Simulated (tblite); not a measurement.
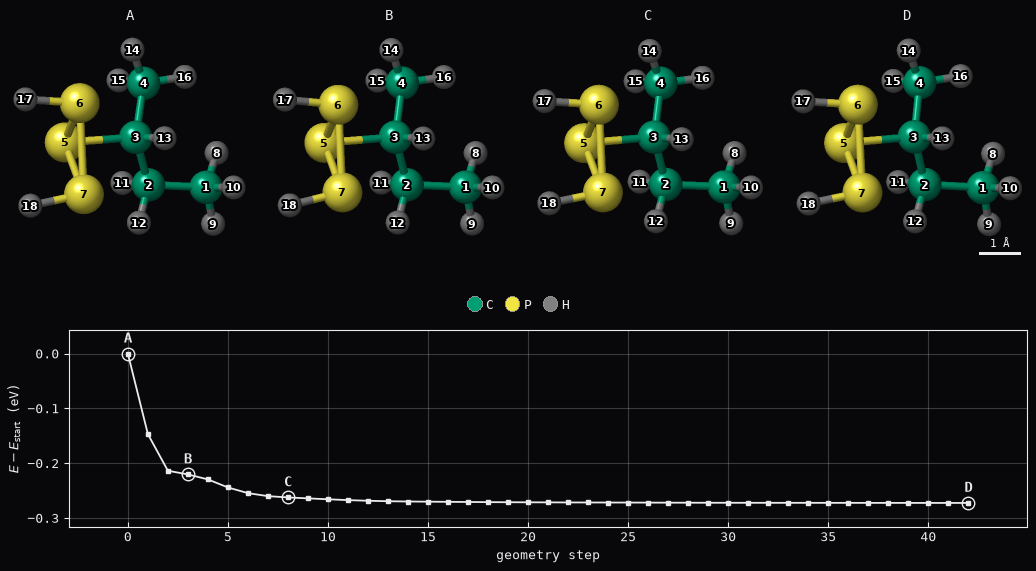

Frames of a relaxation of C₄H₁₁P₃, marked on the history of the run. The picture is a ball-and-stick view, seen from a free direction.

Theory: GFN2-xTB geometry optimisation, gas phase in tblite. 

> What happens along the run?

The energy falls by 0.272 eV in 42 geometry steps. The atom that moves furthest after the best rigid fit is H17 (0.15 Å). By element the largest moves are H 0.15 Å, P 0.10 Å, C 0.04 Å. Some distances before and after: P5–P7 2.297 → 2.174 Å, P5–P6 2.285 → 2.174 Å, P6–P7 2.285 → 2.202 Å, P6–H17 1.423 → 1.400 Å. Bond angles that change, for instance: P5–C3–H13 112.2° → 108.1°, P5–P6–H17 97.8° → 94.3°, P5–P7–H18 97.4° → 94.1°. From step 0 to 3: P5 moves most (0.07 Å), energy −0.220 eV. From step 3 to 8: H atoms move most (0.09 Å), energy −0.042 eV. From step 8 to 42: H atoms move most (0.05 Å), energy −0.010 eV.

Time and hardware: the GFN2-xTB geometry optimisation behind this (18 atoms in its input) took 0.35 s of wall time on one thread of Arm Neoverse V1, with a peak memory of 0.18 GiB. The host was shared, so the time is rough.
